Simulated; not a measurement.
# States layer by layer in three layers of 2H-WSTe

The density of states of three layers of 2H-WSTe, projected onto the atoms of each layer (PBE-D3(BJ), 18 × 18 k-points in the plane). Symbols along the top name the layers, the dashed line is the Fermi level. The brightest or darkest 1 % of values share one colour.

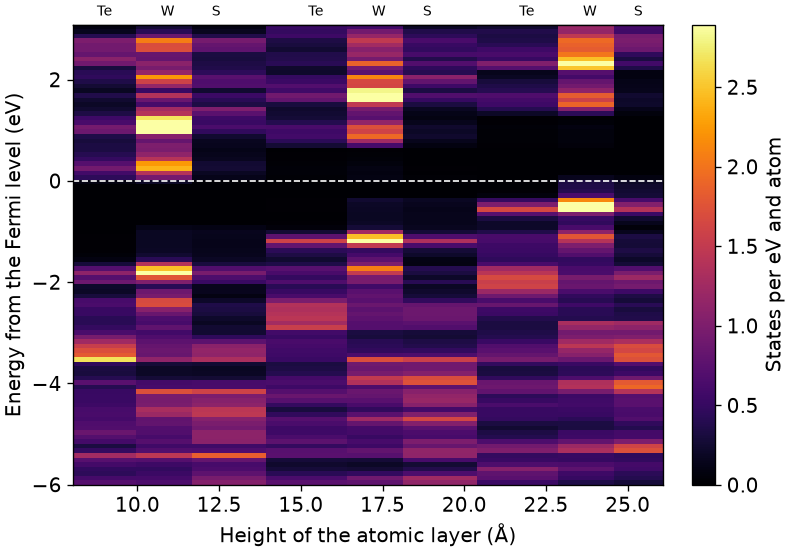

Within 1 eV of the Fermi level the W layer at 10.9 Å has the most states, 0.79 per eV and atom, and the S layer at 18.9 Å the fewest, 0.08. Only some of the empty bands were computed, so the map stops below the last of them and may lack states near its top. Spin–orbit coupling is left out. The sheet is a model: the run doesn't tell whether it can be made.

The run (SCF, bands and DOS, PBE-D3(BJ), TeWS, 9 atoms, k-mesh 18×18×1, cutoff 420 eV) took 43 s on 4 threads of Arm Neoverse V2, shared host.
